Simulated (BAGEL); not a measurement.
**HF/3-21G (density fitting with qzvpp-jkfit) run of C3H4O2 (SMILES O=CC1CO1)**

Aim: the vertical singlet–triplet gap of C3H4O2 at HF/3-21G (density fitting with qzvpp-jkfit), from 2 runs. 

The results are computed with BAGEL 1.2.2.

1 further run of the same task is left out (set aside as unsound or not needed).

### 1 The molecule

The species is C3H4O2 (9 atoms), meant as a singlet with charge 0. As SMILES, `O=CC1CO1`. The coordinates come from a PBE0-D4/def2-TZVP relaxation. This is one conformer, not always the lowest.

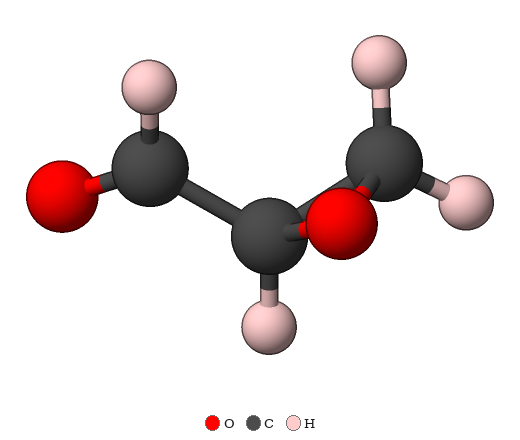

The structure, seen from a chosen angle (oxygen red, carbon dark grey, hydrogen pink).

### 2 The energy at HF/3-21G (density fitting with qzvpp-jkfit)

input.json reads:

```json
{ "bagel": [

{
  "title": "molecule",
  "basis": "3-21g",
  "df_basis": "qzvpp-jkfit",
  "angstrom": true,
  "geometry": [
    { "atom": "O", "xyz": [   -0.275200,    2.194600,    0.915000 ] },
    { "atom": "C", "xyz": [   -0.221900,    1.329300,    0.086900 ] },
    { "atom": "C", "xyz": [    0.483200,    0.038200,    0.283900 ] },
    { "atom": "C", "xyz": [   -0.166100,   -1.182400,   -0.212400 ] },
    { "atom": "O", "xyz": [    0.904900,   -0.601000,   -0.911800 ] },
    { "atom": "H", "xyz": [   -0.710500,    1.425900,   -0.907200 ] },
    { "atom": "H", "xyz": [    1.162500,   -0.019400,    1.130100 ] },
    { "atom": "H", "xyz": [    0.048100,   -2.117900,    0.297100 ] },
    { "atom": "H", "xyz": [   -1.136600,   -1.113700,   -0.698900 ] }
  ]
},
{ "title": "hf" },
{ "title": "print", "file": "orbitals.molden", "orbitals": true }

]}
```

The run is started by

```bash
$ BAGEL_NUM_THREADS=1 BAGEL input.json > input.out
```

The log of the run:

```text
* using 1 threads per process

  ===============================================================
  ===============================================================

  *** Geometry ***

  { "atom" : "O", "xyz" : [     -0.520053,      4.147193,      1.729099 ] },
  { "atom" : "C", "xyz" : [     -0.419330,      2.512013,      0.164217 ] },
  { "atom" : "C", "xyz" : [      0.913116,      0.072188,      0.536493 ] },
  { "atom" : "C", "xyz" : [     -0.313884,     -2.234412,     -0.401378 ] },
  { "atom" : "O", "xyz" : [      1.710013,     -1.135725,     -1.723052 ] },
  { "atom" : "H", "xyz" : [     -1.342650,      2.694560,     -1.714360 ] },
  { "atom" : "H", "xyz" : [      2.196807,     -0.036661,      2.135579 ] },
  { "atom" : "H", "xyz" : [      0.090896,     -4.002251,      0.561438 ] },
  { "atom" : "H", "xyz" : [     -2.147863,     -2.104588,     -1.320730 ] },

  Number of auxiliary basis functions:      451

  Since a DF basis is specified, we compute 2- and 3-index integrals:
    o Being stored without compression. Storage requirement is 0.010 GB

  Number of basis functions:       53
  Number of electrons      :       38

    * METHOD: MOLECULE                             0.14

  *** RHF ***

  === Nuclear Repulsion ===
   164.8933544499

      * DIIS with orbital gradients will be used.

  === RHF iteration (3-21g) ===
      0       -263.90233520          0.02740876           0.03
      1       -263.99404732          0.02188572           0.03
      2       -264.07956601          0.00231353           0.03
      3       -264.08191473          0.00104139           0.03
      4       -264.08224628          0.00037586           0.03
      5       -264.08236898          0.00012317           0.03
      6       -264.08237769          0.00004072           0.03
      7       -264.08237852          0.00001133           0.04
      8       -264.08237858          0.00000620           0.03
      9       -264.08237860          0.00000248           0.03
     10       -264.08237860          0.00000148           0.03
     11       -264.08237861          0.00000088           0.03
     12       -264.08237861          0.00000045           0.03
     13       -264.08237861          0.00000019           0.03
     14       -264.08237861          0.00000008           0.03
     15       -264.08237861          0.00000004           0.03
     16       -264.08237861          0.00000001           0.03
     17       -264.08237861          0.00000001           0.03
    * SCF iteration converged.

    * Permanent dipole moment:
           (    0.526600,     0.959581,    -0.072493) a.u.

    * METHOD: HF                                   0.69

    * METHOD: PRINT                                0.00

  ===============================================================
```

Run time: 1 s. Hardware: 1 thread of Arm Neoverse V2, shared host.

### 3 The triplet

input.json reads:

```json
{ "bagel": [

{
  "title": "molecule",
  "basis": "3-21g",
  "df_basis": "qzvpp-jkfit",
  "angstrom": true,
  "geometry": [
    { "atom": "O", "xyz": [      -0.275200,       2.194600,       0.915000 ] },
    { "atom": "C", "xyz": [      -0.221900,       1.329300,       0.086900 ] },
    { "atom": "C", "xyz": [       0.483200,       0.038200,       0.283900 ] },
    { "atom": "C", "xyz": [      -0.166100,      -1.182400,      -0.212400 ] },
    { "atom": "O", "xyz": [       0.904900,      -0.601000,      -0.911800 ] },
    { "atom": "H", "xyz": [      -0.710500,       1.425900,      -0.907200 ] },
    { "atom": "H", "xyz": [       1.162500,      -0.019400,       1.130100 ] },
    { "atom": "H", "xyz": [       0.048100,      -2.117900,       0.297100 ] },
    { "atom": "H", "xyz": [      -1.136600,      -1.113700,      -0.698900 ] }
  ]
},

{ "title": "uhf", "nopen": 2 },

{ "title": "print", "file": "orbitals.molden", "orbitals": true }

]}
```

The run is started by

```bash
$ BAGEL_NUM_THREADS=1 BAGEL input.json > input.out
```

The log of the run:

```text
* using 1 threads per process

  ===============================================================
  ===============================================================

  *** Geometry ***

  { "atom" : "O", "xyz" : [     -0.520053,      4.147193,      1.729099 ] },
  { "atom" : "C", "xyz" : [     -0.419330,      2.512013,      0.164217 ] },
  { "atom" : "C", "xyz" : [      0.913116,      0.072188,      0.536493 ] },
  { "atom" : "C", "xyz" : [     -0.313884,     -2.234412,     -0.401378 ] },
  { "atom" : "O", "xyz" : [      1.710013,     -1.135725,     -1.723052 ] },
  { "atom" : "H", "xyz" : [     -1.342650,      2.694560,     -1.714360 ] },
  { "atom" : "H", "xyz" : [      2.196807,     -0.036661,      2.135579 ] },
  { "atom" : "H", "xyz" : [      0.090896,     -4.002251,      0.561438 ] },
  { "atom" : "H", "xyz" : [     -2.147863,     -2.104588,     -1.320730 ] },

  Number of auxiliary basis functions:      451

  Since a DF basis is specified, we compute 2- and 3-index integrals:
    o Being stored without compression. Storage requirement is 0.010 GB

  Number of basis functions:       53
  Number of electrons      :       38

    * METHOD: MOLECULE                             0.14

  *** Open-shell HF ***

  === Nuclear Repulsion ===
   164.8933544499

      * DIIS with orbital gradients will be used.

  === UHF iteration (3-21g) ===
      0       -263.73673347          0.04798898           0.06
      1       -263.86646394          0.03767666           0.06
      2       -263.92662623          0.02516756           0.06
      3       -263.96736506          0.00497030           0.06
      4       -263.97982857          0.00175953           0.06
      5       -263.98113077          0.00082717           0.06
      6       -263.98137302          0.00036605           0.06
      7       -263.98146399          0.00016573           0.06
      8       -263.98149652          0.00006461           0.06
      9       -263.98149951          0.00003716           0.06
     10       -263.98150040          0.00002729           0.06
     11       -263.98150098          0.00002066           0.06
     12       -263.98150142          0.00001455           0.06
     13       -263.98150166          0.00000907           0.06
     14       -263.98150173          0.00000668           0.06
     15       -263.98150178          0.00000445           0.06
     16       -263.98150181          0.00000235           0.06
     17       -263.98150181          0.00000100           0.06
     18       -263.98150181          0.00000058           0.06
     19       -263.98150181          0.00000040           0.06
     20       -263.98150181          0.00000029           0.06
     21       -263.98150181          0.00000023           0.06
     22       -263.98150181          0.00000018           0.06
     23       -263.98150181          0.00000012           0.06
     24       -263.98150181          0.00000008           0.06
     25       -263.98150181          0.00000005           0.06
     26       -263.98150181          0.00000003           0.06
     27       -263.98150181          0.00000002           0.07
     28       -263.98150181          0.00000001           0.07
    * SCF iteration converged.

    * S^2 (UHF) is 2.0153

    * Permanent dipole moment:
           (    0.603666,     0.387945,    -0.379918) a.u.

    * METHOD: UHF                                  1.92

    * METHOD: PRINT                                0.01

  ===============================================================
```

It took 2.2 s on 1 thread of Arm Neoverse V2, shared host.

### 4 Summary of results

Level: HF/3-21G (density fitting with qzvpp-jkfit).

| quantity | value |
| --- | --- |
| singlet: total energy | -264.08238 Eh |
| singlet: dipole moment | 2.79 D |
| singlet: HOMO energy | -11.62 eV |
| singlet: LUMO energy | 3.58 eV |
| singlet: HOMO–LUMO gap | 15.21 eV |
| triplet: total energy | -263.98150 Eh |
| triplet: dipole moment | 2.06 D |
| triplet: ⟨S²⟩ | 2.015 |
| vertical energy of the triplet above the singlet | 2.745 eV |

In words: At this shape the triplet lies 2.74 eV (265 kJ/mol) above the singlet.
